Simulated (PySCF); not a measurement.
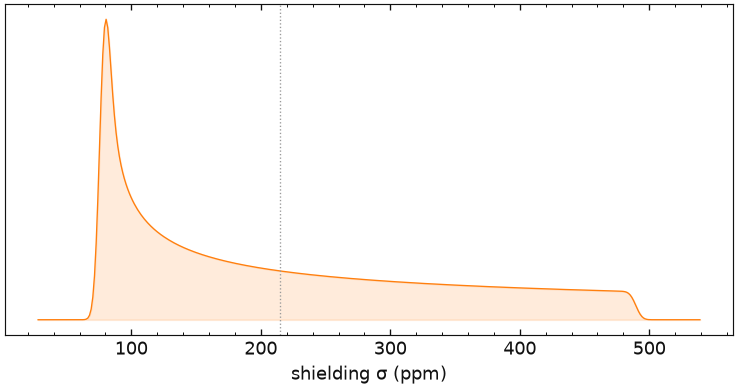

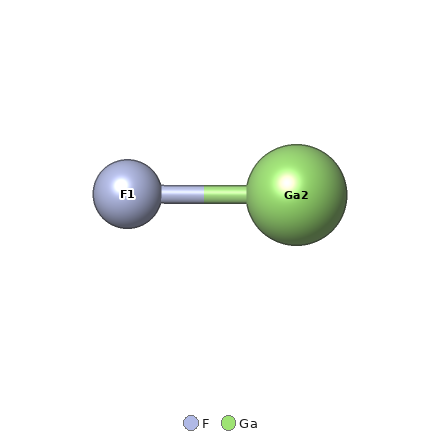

Static powder pattern (¹⁹F) from GIAO shielding tensors of GaF, singlet, HF/pcSseg-2, PySCF, at a PBE0-D3(BJ)/def2-SVP geometry (no frequency check); absolute shielding, one fixed geometry of the isolated molecule without any motion, no dipolar terms. The dotted line is the isotropic value; skew is 3(σiso − σ22)/span.

Question: The pattern belongs to F1. Give the principal values, span and skew.

Answer: F1: σ11, σ22, σ33 = 77, 77, 490 ppm, isotropic 215, span 412 ppm, skew 1.00.

Note: relativity, spin-orbit coupling included, is left out, which matters for Ga nuclei and their neighbours.

Cost: the HF/pcSseg-2 NMR shielding run behind this (2 atoms in its input) needed 1.2 s of wall time on one thread (processor not recorded).
